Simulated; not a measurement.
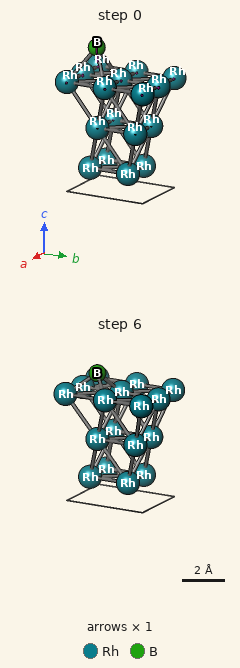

The structure of a slab of composition BRh12 before (top) and after (bottom) a constrained relaxation, at one scale. The purple arrows give the displacements, at their true length.

The picture is a ball-and-stick view of the cell of the calculation, outlined in the plane, without the vacuum, seen slightly off an axis.

It is B on Rh(111), set down by a guess. The run was meant to prepare an end point of a later path (adatom hop) calculation, from a guessed geometry; whether the relaxed structure still is that end point isn't judged here. 4 atoms are held fixed.

The calculation used DFT LDA, scalar-relativistic, plane waves, PAW. Settings: plane-wave cutoff 420 eV; k-point mesh 4 × 4 × 1; occupations gaussian; smearing width 0.15 eV; no spin polarisation; atoms relaxed in a fixed cell; force threshold 0.03 eV/Å; at most 60 steps.

### Describe what moved and what it gained.

The largest move is that of the B atom, 0.85 Å at 8° to the normal (−c side). Largest moves by element: B 0.85 Å, Rh 0.20 Å. The cell doesn't change. Among the contacts that change: B–Rh 2.436 → 1.953 Å, B–Rh 2.371 → 1.953 Å, B–Rh 2.306 → 1.953 Å, Rh–Rh 2.687 → 2.803 Å. Among the angles between lasting bonds that change: Rh–B–Rh 68.0° → 91.7°, Rh–B–Rh 69.0° → 91.7°, Rh–B–Rh 70.1° → 91.7°. After 6 geometry steps the energy has fallen by 2.239 eV per cell of the calculation. Largest force component left free by the constraints: 4.4 eV/Å at the start, 0.0036 eV/Å at the end. The run took 38 s on 4 threads of Intel(R) Xeon(R) Platinum 8488C (Sapphire Rapids), on a shared host, peak memory 1.4 GiB.

Limits of the set-up: the periodic images lie only 5.4 Å apart, so the values are limited by the cell's size.
